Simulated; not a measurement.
# Cd2Cl3: from a guess to a relaxed structure

Aim: relax a trial structure of Cd2Cl3 and see where it ends.

Program: an electronic-structure code. Level of theory: DFT PBE, scalar-relativistic, plane waves, PAW. These are calculated values, not measurements.

2 further runs of the same task are left out: 1 that didn't finish, 1 set aside as unsound or not needed.

### 1 The structure to begin with

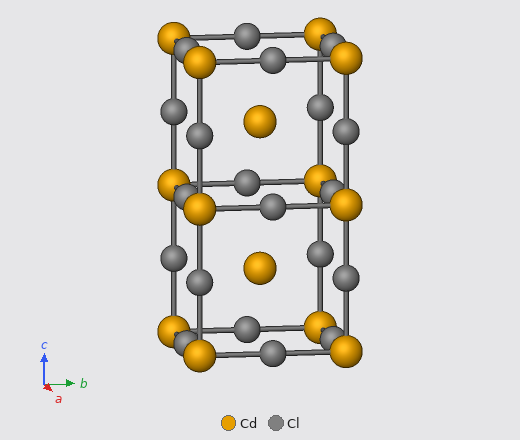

Start, viewed slightly off an axis; cadmium amber, chlorine grey. 1×1×2 cells are drawn. Atoms on the faces are drawn again on the opposite ones.

Structure file:

```cif
data_structure
_symmetry_space_group_name_H-M 'P 1'
_symmetry_Int_Tables_number 1
_cell_length_a 5.3216
_cell_length_b 5.3216
_cell_length_c 5.3216
_cell_angle_alpha 90.000
_cell_angle_beta 90.000
_cell_angle_gamma 90.000
_cell_volume 150.71
loop_
_atom_site_label
_atom_site_type_symbol
_atom_site_fract_x
_atom_site_fract_y
_atom_site_fract_z
_atom_site_occupancy
Cd1 Cd 0.00000 0.00000 0.00000 1
Cd2 Cd 0.50000 0.50000 0.50000 1
Cl1 Cl 0.50000 0.00000 0.00000 1
Cl2 Cl 0.00000 0.50000 0.00000 1
Cl3 Cl 0.00000 0.00000 0.50000 1
```

A structure generator made this guess: random cell by space group and Wyckoff sites (Pm-3m, No. 221). Lengths come from tabulated atomic sizes and are only a guess.

### 2 The guess as it stands, on a coarse mesh

Contents of input.yaml:

```yaml
crystal:
  lattice:
    - [5.32163956, 0.0, 0.0]
    - [0.0, 5.32163956, 0.0]
    - [0.0, 0.0, 5.32163956]
  atoms:
    - { symbol: Cd, position: [0.0, 0.0, 0.0] }
    - { symbol: Cd, position: [0.5, 0.5, 0.5] }
    - { symbol: Cl, position: [0.5, 0.0, 0.0] }
    - { symbol: Cl, position: [0.0, 0.5, 0.0] }
    - { symbol: Cl, position: [0.0, 0.0, 0.5] }
basis:
  ecutwfc: 420
kpoints:
  mp_grid: { grid: [4, 4, 4] }
hamiltonian:
  xc: pbe
scf:
  occupations: { method: gaussian, width: 0.1 }
  lower_state_search: "off"
output:
  forces: true
  stress: true
  eigenvalues: true
```

Started as:

```bash
$ dft run input.yaml --threads 1 --pin off --max-ram 2048MiB --backend cpu --events-out ev --progress --plain --runs-dir out
```

Log (excerpt; [...] marks lines left out):

```text
[...]
SCF converged after 8 iterations
Free energy (F): -19750.551364 eV
[...]
E sigma→0 (E₀):  -19750.537816 eV
Entropy (-TS):   -0.027097 eV (-5.419 meV/atom)
Fermi energy:    3.886746 eV
[...]
--- Forces (eV/Å), atoms counted from 1 ---
  atom   1  Cd     0.00000000     0.00000000     0.00000000
  atom   2  Cd     0.00000000     0.00000000     0.00000000
  atom   3  Cl    -0.00000000    -0.00000000    -0.00000000
  atom   4  Cl    -0.00000000    -0.00000000     0.00000000
  atom   5  Cl     0.00000000     0.00000000    -0.00000000
[...]
--- Stress (GPa, compression-positive) ---
       -1.953904       0.000000       0.000000
        0.000000      -1.953904      -0.000000
        0.000000      -0.000000      -1.953904
  P = ⅓ Tr σ = -1.9539 GPa (-19.539 kbar)
--- Band table (eV; the first three rows and the last of 10) ---
[...]
```

It took 2.8 s on 1 thread of Arm Neoverse V2, shared host; peak memory 0.36 GiB.

The probe gives pressure -2.0 GPa, largest force 0.00 eV/Å, gap on this mesh none (metal). A guess like this is first relaxed loosely on the coarse mesh.

### 3 A loose first relaxation

Changes to input.yaml since step 2:

```diff
@@ -24 +24,6 @@
   eigenvalues: true
+relax:
+  adjacent_minimum: "off"
+  f_tol: 0.04
+  max_steps: 70
+  cell: { stress_tol: 0.4 }
```

Started as:

```bash
$ dft run input.yaml --threads 1 --pin off --max-ram 2048MiB --backend cpu --events-out ev --progress --plain --runs-dir out
```

Log:

```text
Warning: RAYON_NUM_THREADS=1 ignored (pool sized by the plan → 1); use --threads N
Engine: dft, aarch64-unknown-linux-gnu
Pseudopotentials: kind: paw
Pseudopotential: Cd, paw, valence charge 20, recommended cutoff 420 eV (normal), Cd.paw
Pseudopotential: Cl, paw, valence charge 7, recommended cutoff 420 eV (normal), Cl.paw
Functional definition: PBE
  parameter kappa = 0.804
  parameter beta = 0.06672455060314922
  exchange = pbe_x(kappa = kappa, mu = beta*pi^2/3)
  correlation = pbe_c(beta = beta)
Crystal: 5 atoms, lattice volume = 150.708 Å³
Basis set: ecut = 420 eV, 2945 PW (Γ), exchange–correlation on 72×72×72 points (8 copies of the dense FFT grid, shifted against one another)
Bands: 37, of which v1, the nominal top of the filled ones, is band 31 counted from 1 (30 counted from 0)
Symmetry: 48 space group operations
Space group: Pm-3m (ITA 221), of the structure as read, at distance tolerance 5.3e-5 Å
k-points: 10 of 64
Non-local potential: Cd, projectors of the file, l = 0: 3, l = 1: 2, l = 2: 2, l = 3: 1
Non-local potential: Cl, projectors of the file, l = 0: 2, l = 1: 2, l = 2: 2
PAW form: soft (Blöchl's): semilocal exchange-correlation on the pseudo side does not see the compensation charge
PAW one-centre angular grid: Cd, 590 points (default); XC on 64 Gauss nodes
PAW one-centre angular grid: Cl, 110 points (default); XC on 64 Gauss nodes
Initial density: superposition of atomic densities (neutral atoms: chi_scale 0, normalization atom), corrected by the library's trained network
Initial wavefunctions: pseudopotential atomic-orbital guess
Functional: x = pbe(κ = 0.804, μ = 0.2195149727645171), c = pbe(β = 0.06672455060314922)
SCF iter   1: F=—  HF=-19750.550128 eV  |F-HF|=—  |Δ(HF+E_count)|=         —  Δρ=9.90e-4  dr2=4.68e-3  ethr=1.77e-3  ⟨swp⟩=6.7  Hψ=1487  notcnv=0  defer=1
preconditioner: auto → LDOS  [metal: Δε(μ)=0.041 eV  Ē_g=11.236 eV  σ=0.100 eV  W_gap=0.22  n_scr=26 (ndim 8)  ℏωp=20.3 eV  f_vac=0.090  D(μ)=5.39/eV (n_scr^D=32)  β→1.0]
SCF iter   2: F=—  HF=-19750.551913 eV  |F-HF|=—  |Δ(HF+E_count)|=   1.78e-3  Δρ=7.38e-4  dr2=2.47e-3  ethr=7.67e-6  ⟨swp⟩=2.2  Hψ=655  notcnv=0  defer=1
SCF iter   3: F=—  HF=-19750.551711 eV  |F-HF|=—  |Δ(HF+E_count)|=   2.02e-4  Δρ=8.14e-4  dr2=1.50e-3  ethr=4.05e-6  ⟨swp⟩=2.0  Hψ=584  notcnv=0  defer=1
SCF iter   4: F=—  HF=-19750.551174 eV  |F-HF|=—  |Δ(HF+E_count)|=   5.36e-4  Δρ=3.28e-4  dr2=3.03e-4  ethr=2.45e-6  ⟨swp⟩=2.3  Hψ=562  notcnv=0  defer=1
SCF iter   5: F=—  HF=-19750.551188 eV  |F-HF|=—  |Δ(HF+E_count)|=   1.32e-5  Δρ=1.25e-4  dr2=4.89e-5  ethr=4.97e-7  ⟨swp⟩=2.0  Hψ=578  notcnv=0  defer=1
SCF iter   6: F=—  HF=-19750.551361 eV  |F-HF|=—  |Δ(HF+E_count)|=   1.74e-4  Δρ=3.20e-5  dr2=2.35e-6  ethr=8.01e-8  ⟨swp⟩=2.0  Hψ=555  notcnv=0  defer=1
SCF iter   7: F=—  HF=-19750.551364 eV  |F-HF|=—  |Δ(HF+E_count)|=   2.85e-6  Δρ=8.24e-6  dr2=1.05e-7  ethr=3.85e-9  ⟨swp⟩=2.0  Hψ=581  notcnv=0  defer=1
SCF iter   8: F=-19750.551364 eV  HF=-19750.551364 eV  |F-HF|=7.39e-9  |Δ(HF+E_count)|=   2.39e-7  Δρ=4.88e-6  dr2=2.94e-8  ethr=1.64e-10  ⟨swp⟩=8.6  Hψ=1399  notcnv=0
SCF 1 converged in 8 iterations: F = -19750.551364 eV  dr2 = 2.94e-8
relax step   1: F+E_penalty+E_count = -19750.55136420 eV  Δ(F+E_penalty+E_count) = +0.000e0 eV  max|allowed force component| = 7.828e-29 eV/Å  Δτ_max = 0.0000 Å  P = -1.954 GPa  Ω = 150.708 Å³  (8 SCF iters, dr2 threshold 1.00e-7 eV, accepted)
Crystal: 5 atoms, lattice volume = 143.693 Å³
Basis set: ecut = 420 eV, 2801 PW (Γ), exchange–correlation on 72×72×72 points (8 copies of the dense FFT grid, shifted against one another)
Initial density: handed on by an earlier stage of this run
Initial wavefunctions: those handed on with the density
iter 1 solved again at ethr=1.93e-5 eV; its pass at ethr=3.10e-3 eV (dr2=1.18e-2 eV) is discarded
SCF iter   1: F=—  HF=-19750.616771 eV  |F-HF|=—  |Δ(HF+E_count)|=         —  Δρ=1.93e-3  dr2=1.08e-2  ethr=1.93e-5  ⟨swp⟩=1.1  Hψ=1672  notcnv=0
preconditioner: auto → LDOS  [metal: Δε(μ)=0.011 eV  Ē_g=11.505 eV  σ=0.100 eV  W_gap=0.06  n_scr=26 (ndim 8)  ℏωp=20.8 eV  f_vac=0.062  D(μ)=5.40/eV (n_scr^D=32)  β→1.0]
SCF iter   2: F=—  HF=-19750.615014 eV  |F-HF|=—  |Δ(HF+E_count)|=   1.76e-3  Δρ=2.23e-3  dr2=6.58e-3  ethr=1.77e-5  ⟨swp⟩=2.0  Hψ=623  notcnv=0
SCF iter   3: F=—  HF=-19750.613173 eV  |F-HF|=—  |Δ(HF+E_count)|=   1.84e-3  Δρ=7.19e-4  dr2=1.89e-3  ethr=1.08e-5  ⟨swp⟩=2.0  Hψ=678  notcnv=0
SCF iter   4: F=—  HF=-19750.612794 eV  |F-HF|=—  |Δ(HF+E_count)|=   3.80e-4  Δρ=4.42e-4  dr2=9.08e-4  ethr=3.10e-6  ⟨swp⟩=2.1  Hψ=474  notcnv=0
SCF iter   5: F=—  HF=-19750.612499 eV  |F-HF|=—  |Δ(HF+E_count)|=   2.95e-4  Δρ=1.83e-4  dr2=7.30e-5  ethr=1.49e-6  ⟨swp⟩=2.0  Hψ=516  notcnv=0
SCF iter   6: F=—  HF=-19750.612633 eV  |F-HF|=—  |Δ(HF+E_count)|=   1.34e-4  Δρ=7.81e-5  dr2=7.06e-6  ethr=1.20e-7  ⟨swp⟩=2.3  Hψ=645  notcnv=0
SCF iter   7: F=-19750.612631 eV  HF=-19750.612631 eV  |F-HF|=2.87e-7  |Δ(HF+E_count)|=   1.61e-6  Δρ=1.38e-5  dr2=2.90e-7  ethr=8.20e-10  ⟨swp⟩=7.0  Hψ=1820  notcnv=0
SCF 2 converged in 7 iterations: F = -19750.612631 eV  dr2 = 2.90e-7
relax step   2: F+E_penalty+E_count = -19750.61263134 eV  Δ(F+E_penalty+E_count) = -6.127e-2 eV  max|allowed force component| = 1.068e-28 eV/Å  Δτ_max = 0.0000 Å  P = -0.734 GPa  Ω = 143.693 Å³  energy of the carried Pulay correction = +1.104e-3 eV  (7 SCF iters, dr2 threshold 5.00e-7 eV, accepted)
Crystal: 5 atoms, lattice volume = 139.780 Å³
Basis set: ecut = 420 eV, 2777 PW (Γ), exchange–correlation on 72×72×72 points (8 copies of the dense FFT grid, shifted against one another)
iter 1 solved again at ethr=6.30e-6 eV; its pass at ethr=3.10e-3 eV (dr2=3.84e-3 eV) is discarded
SCF iter   1: F=—  HF=-19750.622284 eV  |F-HF|=—  |Δ(HF+E_count)|=         —  Δρ=1.12e-3  dr2=3.53e-3  ethr=6.30e-6  ⟨swp⟩=1.1  Hψ=1665  notcnv=0
preconditioner: auto → LDOS  [metal: Δε(μ)=0.013 eV  Ē_g=11.588 eV  σ=0.100 eV  W_gap=0.07  n_scr=26 (ndim 8)  ℏωp=21.1 eV  f_vac=0.053  D(μ)=5.35/eV (n_scr^D=32)  β→1.0]
SCF iter   2: F=—  HF=-19750.621657 eV  |F-HF|=—  |Δ(HF+E_count)|=   6.27e-4  Δρ=1.28e-3  dr2=2.10e-3  ethr=5.78e-6  ⟨swp⟩=2.1  Hψ=625  notcnv=0
SCF iter   3: F=—  HF=-19750.621073 eV  |F-HF|=—  |Δ(HF+E_count)|=   5.84e-4  Δρ=4.25e-4  dr2=6.34e-4  ethr=3.45e-6  ⟨swp⟩=2.0  Hψ=626  notcnv=0
SCF iter   4: F=—  HF=-19750.620946 eV  |F-HF|=—  |Δ(HF+E_count)|=   1.27e-4  Δρ=2.59e-4  dr2=3.01e-4  ethr=1.04e-6  ⟨swp⟩=2.2  Hψ=444  notcnv=0
SCF iter   5: F=—  HF=-19750.621038 eV  |F-HF|=—  |Δ(HF+E_count)|=   9.16e-5  Δρ=1.08e-4  dr2=2.26e-5  ethr=4.94e-7  ⟨swp⟩=2.0  Hψ=526  notcnv=0
SCF iter   6: F=—  HF=-19750.621029 eV  |F-HF|=—  |Δ(HF+E_count)|=   8.34e-6  Δρ=4.39e-5  dr2=2.17e-6  ethr=3.71e-8  ⟨swp⟩=2.2  Hψ=677  notcnv=0
SCF iter   7: F=-19750.621029 eV  HF=-19750.621029 eV  |F-HF|=7.96e-8  |Δ(HF+E_count)|=   4.90e-7  Δρ=7.49e-6  dr2=8.77e-8  ethr=8.20e-10  ⟨swp⟩=6.4  Hψ=1530  notcnv=0
SCF 3 converged in 7 iterations: F = -19750.621029 eV  dr2 = 8.77e-8
relax step   3: F+E_penalty+E_count = -19750.62102906 eV  Δ(F+E_penalty+E_count) = -8.398e-3 eV  max|allowed force component| = 1.039e-29 eV/Å  Δτ_max = 0.0000 Å  P = +0.122 GPa  Ω = 139.780 Å³  energy of the carried Pulay correction = +1.744e-3 eV  (7 SCF iters, dr2 threshold 5.00e-7 eV, accepted)
Initial wavefunctions: pseudopotential atomic-orbital guess (no wavefunctions were taken with the density)
iter 1 solved again at ethr=1.53e-7 eV; its pass at ethr=3.10e-3 eV (dr2=9.31e-5 eV) is discarded
SCF iter   1: F=—  HF=-19750.618972 eV  |F-HF|=—  |Δ(HF+E_count)|=         —  Δρ=1.42e-4  dr2=4.75e-6  ethr=1.53e-7  ⟨swp⟩=3.0  Hψ=2456  notcnv=0
preconditioner: auto → LDOS  [metal: Δε(μ)=0.039 eV  Ē_g=11.480 eV  σ=0.100 eV  W_gap=0.21  n_scr=26 (ndim 8)  ℏωp=21.1 eV  f_vac=0.053  D(μ)=5.33/eV (n_scr^D=32)  β→1.0]
SCF iter   2: F=—  HF=-19750.619144 eV  |F-HF|=—  |Δ(HF+E_count)|=   1.72e-4  Δρ=7.65e-5  dr2=4.91e-6  ethr=7.78e-9  ⟨swp⟩=2.0  Hψ=676  notcnv=0
SCF iter   3: F=—  HF=-19750.619142 eV  |F-HF|=—  |Δ(HF+E_count)|=   1.85e-6  Δρ=2.65e-5  dr2=6.36e-7  ethr=7.78e-9  ⟨swp⟩=2.0  Hψ=670  notcnv=0
SCF iter   4: F=—  HF=-19750.619142 eV  |F-HF|=—  |Δ(HF+E_count)|=   2.08e-7  Δρ=5.77e-6  dr2=3.48e-8  ethr=1.04e-9  ⟨swp⟩=2.0  Hψ=567  notcnv=0
SCF iter   5: F=—  HF=-19750.619142 eV  |F-HF|=—  |Δ(HF+E_count)|=   7.56e-9  Δρ=1.38e-6  dr2=4.10e-9  ethr=5.70e-11  ⟨swp⟩=2.1  Hψ=639  notcnv=0
SCF iter   6: F=-19750.619142 eV  HF=-19750.619142 eV  |F-HF|=1.67e-9  |Δ(HF+E_count)|=  7.79e-10  Δρ=6.97e-7  dr2=1.95e-9  ethr=5.25e-12  ⟨swp⟩=4.1  Hψ=1179  notcnv=0
SCF 4 converged in 6 iterations: F = -19750.619142 eV  dr2 = 1.95e-9
relax step   4: F+E_penalty+E_count = -19750.61914204 eV  Δ(F+E_penalty+E_count) = +1.887e-3 eV  max|allowed force component| = 2.693e-29 eV/Å  Δτ_max = 0.0000 Å  P = +0.123 GPa  Ω = 139.780 Å³  stress off target by 1.23e-1 GPa  SCF on the basis re-selected at this cell (its energy is not comparable with the rows above)  (6 SCF iters)
basis re-selected at this cell: Δ(F+E_penalty+E_count) = +1.887e-3 eV, ΔP = +0.001 GPa vs the last step (what re-selecting the basis moved, of the pressure what is left beyond the Pulay correction that the steps carried, after the strain that the cell walked since its last selection, with what the two solves' SCF thresholds leave and, on support functions, any second-order correction that the steps lacked; it is no measure of the basis error at this ecutwfc). This SCF's stress stands 1.23e-1 GPa from its target on what of the cell is left free (relax.cell.stress_tol is 4.00e-1 GPa) and its largest allowed force component is 2.69e-29 eV/Å (relax.f_tol is 4.00e-2 eV/Å): within both
SCF converged after 6 iterations
Free energy (F): -19750.619142 eV
Harris-Foulkes:  -19750.619142 eV  (|F-HF|=1.67e-9)
Internal energy: -19750.592486 eV  (E = F + TS)
E sigma→0 (E₀):  -19750.605814 eV
Entropy (-TS):   -0.026656 eV (-5.331 meV/atom)
Fermi energy:    4.790960 eV
--- Per-component energies (eV) ---
  E_band       = -1158.549020
  E_kinetic    = 1490.874504
  E_local      = -8940.020058  (includes V_loc(G=0)·N_el)
  E_nonlocal   = 155.087337
  E_hartree    = 4008.313673
  E_xc         = -671.133600
  E_vxc        = -804.149211  (∫ρ·V_xc dr)
  E_paw        = -10147.871560  (= ΣΔE_a)
  E_vpaw       = -1076.968077  (= ΣTr[D̂ρ^β])
  E_aug_tail   = 0.000300  (compensation charges beyond the density's cutoff)
  E_ewald      = -5645.843083
  E_smearing   = -0.026656  (= −TS)
  E_closure    = -0.000000  (closes the sum)
  Σ components = -19750.619142   (vs F -19750.619142, Δ=0.00e0)
--- Forces (eV/Å), atoms counted from 1 ---
  atom   1  Cd     0.00000000    -0.00000000    -0.00000000
  atom   2  Cd    -0.00000000     0.00000000    -0.00000000
  atom   3  Cl    -0.00000000    -0.00000000    -0.00000000
  atom   4  Cl    -0.00000000     0.00000000     0.00000000
  atom   5  Cl    -0.00000000    -0.00000000    -0.00000000
  max |Σ_I F_I| component: 3.37e-29 eV/Å
--- Stress (GPa, compression-positive) ---
        0.123162      -0.000000       0.000000
       -0.000000       0.123162       0.000000
        0.000000       0.000000       0.123162
  P = ⅓ Tr σ = 0.1232 GPa (1.232 kbar)
--- Band table (eV; the first three rows and the last of 10) ---
  k-point 0: bands = ["-97.0699", "-96.8896", "-58.1396", "-58.1396", "-58.1396", "-57.9765", "-57.9765", "-57.9765", "-10.0647", "-9.5008", "-9.5008", "-2.9189", "-2.9189", "-2.9189", "-2.9116", "-2.9116", "-2.8376", "-2.8376", "-2.8376", "-2.5725", "-2.5725", "0.6621", "0.6621", "0.6621", "2.7580", "2.7580", "2.7580", "2.8315", "2.8315", "2.8315", "3.7081", "5.5577", "10.9597", "10.9597", "10.9597", "11.7576", "11.7576"]
  k-point 1: bands = ["-97.0699", "-96.8896", "-58.1396", "-58.1396", "-58.1396", "-57.9765", "-57.9765", "-57.9765", "-9.9809", "-9.5239", "-9.4979", "-2.9830", "-2.9210", "-2.9210", "-2.9162", "-2.9120", "-2.8984", "-2.8643", "-2.8643", "-2.8441", "-2.5738", "0.7834", "0.7834", "0.9448", "2.1251", "2.6823", "2.6823", "2.7007", "2.8322", "2.8322", "4.4332", "6.6653", "9.4414", "10.4672", "10.4672", "12.3765", "12.9510"]
  k-point 2: bands = ["-97.0699", "-96.8896", "-58.1396", "-58.1396", "-58.1396", "-57.9765", "-57.9765", "-57.9765", "-9.8788", "-9.5633", "-9.4949", "-3.3236", "-2.9209", "-2.9179", "-2.9179", "-2.9034", "-2.8977", "-2.8956", "-2.8956", "-2.8522", "-2.5751", "0.9191", "0.9191", "1.3586", "1.5028", "2.5640", "2.5640", "2.6455", "2.8604", "2.8604", "5.0705", "8.1470", "8.4518", "10.1357", "10.1357", "12.1954", "13.3135"]
  k-point 9: bands = ["-97.0699", "-96.8896", "-58.1396", "-58.1396", "-58.1396", "-57.9766", "-57.9766", "-57.9766", "-9.5461", "-9.5461", "-9.5461", "-3.4634", "-3.4634", "-2.9467", "-2.9467", "-2.9467", "-2.8992", "-2.8992", "-2.8992", "-2.8948", "-2.8948", "-1.3725", "1.7048", "1.7048", "1.7048", "3.3634", "3.3634", "3.3634", "3.6294", "3.6294", "4.0250", "10.1221", "10.1221", "10.1221", "10.4919", "10.4919", "10.4919"]
--- Relaxed structure (3 steps of the walk, 3 accepted, 1 SCFs on fresh bases) ---
  F+E_penalty+E_count = -19750.61914204 eV   max|allowed force component| = 2.693e-29 eV/Å   (the final SCF, on the basis selected at the relaxed cell)
  cell:  # Å, volume = 139.7798 Å³
    - [5.189770399860319, -2.888894916580853e-34, -7.7037197775489426e-34]
    - [-3.2098832406453817e-35, 5.189770399860319, -6.419766481290786e-35]
    - [-7.7037197775489426e-34, 6.419766481290786e-35, 5.189770399860319]
  atoms:
    - { symbol: Cd, position: [1.100795506354798e-35, 1.1686527633197434e-36, 9.047634298572395e-37] }
    - { symbol: Cd, position: [0.5, 0.5, 0.5] }
    - { symbol: Cl, position: [0.5, -7.162710485216895e-37, -6.031756199121593e-37] }
    - { symbol: Cl, position: [-2.5634963850128025e-36, 0.5, -6.031756199670004e-37] }
    - { symbol: Cl, position: [-7.087313534386792e-36, -7.16271048455856e-37, 0.5] }
```

Wall time 11 s (1 thread of Arm Neoverse V2, shared host); peak memory 0.38 GiB.

The steps of the relaxation:

```
step  energy from step 1 (eV/cell)  largest force component (eV/Å)  pressure (GPa)  volume (Å³)
   1                        0.0000                          0.0000           -1.95       150.71
   2                       -0.0613                          0.0000           -0.73       143.69
   3                       -0.0697                          0.0000            0.12       139.78
   4                       -0.0678                          0.0000            0.12       139.78
```

Step 1 is the start. Step 4 repeats the geometry before it on a plane-wave basis chosen anew for that cell, so its energy need not be comparable with the rows above.

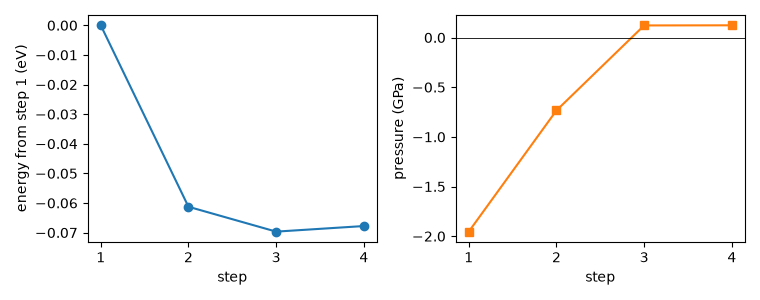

Energy and pressure along the relaxation.

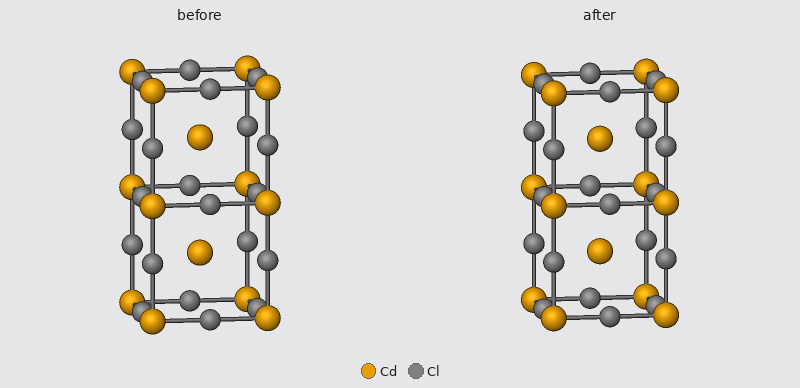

The structure before (left) and after (right) the relaxation, drawn at the same scale.

|  | before | after | change |
| --- | --- | --- | --- |
| a (Å) | 5.322 | 5.190 | -2.5 % |
| b (Å) | 5.322 | 5.190 | -2.5 % |
| c (Å) | 5.322 | 5.190 | -2.5 % |
| volume (Å³/atom) | 30.14 | 27.96 | -7.3 % |
| shortest distance (Å) | 2.661 | 2.595 | -2.5 % |
| space group (0.01 Å) | Pm-3m | Pm-3m | same |

The run keeps the 48 symmetry operations of the start, so it could not have lowered the symmetry.

(Continued in part 2 of 2.)
